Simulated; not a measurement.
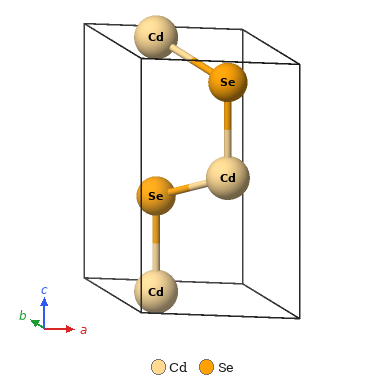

System: CdSe, space group P6_3mc (No. 186) (cell built by us, not taken from a database). The picture shows the cell.

The given structure:
```xyz
4
Lattice="4.3407 0.0000 0.0000 -2.1704 3.7592 0.0000 0.0000 0.0000 7.0766" Properties=species:S:1:pos:R:3 pbc="T T T"
Cd    0.0000    2.5061   -0.0034
Cd    2.1704    1.2531    3.5350
Se    0.0000    2.5061    2.6571
Se    2.1704    1.2531    6.1954
```

Calculation: Born effective charges by linear response at the zone centre, in units of the proton charge, Cartesian axes of the given cell; DFT, r2SCAN, plane waves, PAW. Level: r2SCAN, no spin polarisation.

```json
{"setting": "periodic directions", "value": "3"}
{"setting": "potentials", "value": "PAW"}
{"setting": "wave cutoff", "value": "500 eV"}
{"setting": "k mesh", "value": "6×6×4"}
```

What does the calculation give for the mean Born effective charge of each atom? The cases: Cd 1; Cd 2; Se 1; Se 2.

All are equal in size, 2.23 e, and the charges add up to 0.00 e. The diagonal components of each atom differ by at most 0.10 e.

```json
{"atom": "Cd 1", "mean Born effective charge (e)": "2.231", "Born charge xx (e)": "2.199", "Born charge zz (e)": "2.295"}
{"atom": "Cd 2", "mean Born effective charge (e)": "2.231", "Born charge xx (e)": "2.199", "Born charge zz (e)": "2.295"}
{"atom": "Se 1", "mean Born effective charge (e)": "-2.231", "Born charge xx (e)": "-2.199", "Born charge zz (e)": "-2.295"}
{"atom": "Se 2", "mean Born effective charge (e)": "-2.231", "Born charge xx (e)": "-2.199", "Born charge zz (e)": "-2.295"}
```

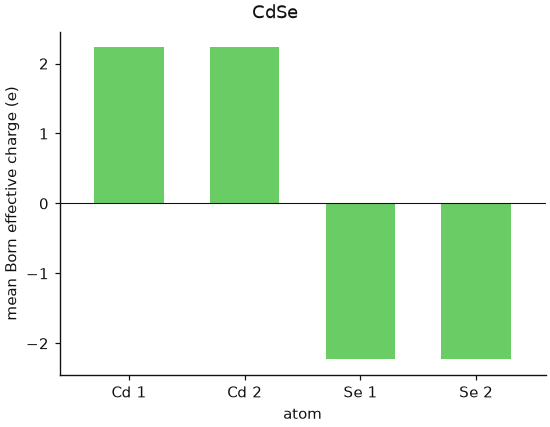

Run time: the run behind this (4 atoms in its input) needed 3.7 min on 2 threads of AMD EPYC 7R13 (Zen 3), with a peak memory of 2.1 GiB. Launch command: `dft run input.yaml --threads 2 --pin off --max-ram 29491MiB --backend cpu --events-out ev --progress --plain --runs-dir out`. The host was shared with other jobs. The program was a development build.
